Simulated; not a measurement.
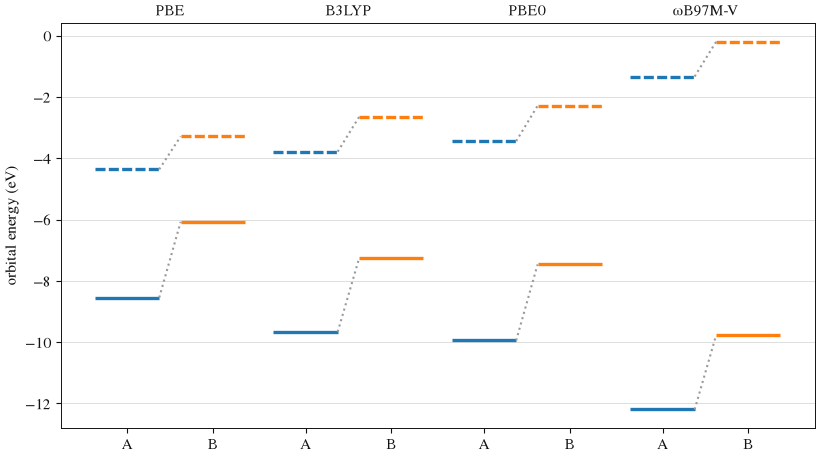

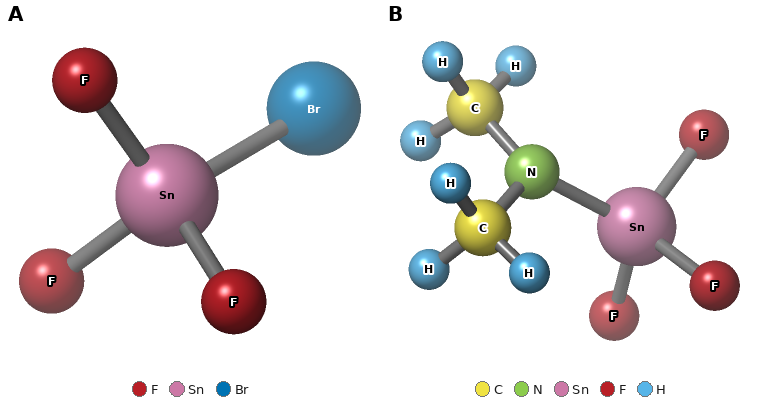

One change: A, SnBrF₃ (SMILES [F][Sn]([F])([F])[Br]), becomes B, C₂H₆F₃NSn (SMILES C[N](C)[Sn]([F])([F])[F]). Br on Sn is replaced by C₂H₆N (bound through N). HOMO (solid) and LUMO (dashed) computed in def2-TZVPP at PBE0-D4/def2-TZVP geometries, both minima by their frequencies, gas phase.

**What does the change do to HOMO and LUMO?**

PBE: the HOMO rises by 2.47 eV, the LUMO rises by 1.07 eV, and the separation goes from 4.18 to 2.79 eV. B3LYP: the HOMO rises by 2.40 eV, the LUMO rises by 1.14 eV, and the separation goes from 5.87 to 4.61 eV. PBE0: the HOMO rises by 2.48 eV, the LUMO rises by 1.16 eV, and the separation goes from 6.50 to 5.18 eV. ωB97M-V: the HOMO rises by 2.42 eV, the LUMO rises by 1.13 eV, and the separation goes from 10.86 to 9.58 eV.

**Do the functionals agree on the effect?**

They agree on the direction for both levels; the HOMO shift lies between 2.40 and 2.48 eV and the LUMO shift between 1.07 and 1.16 eV, while the separations themselves differ by up to 6.8 eV between functionals.

Caveats: core potentials past krypton; spin-orbit coupling is left out, and with Sn it can shift these values.
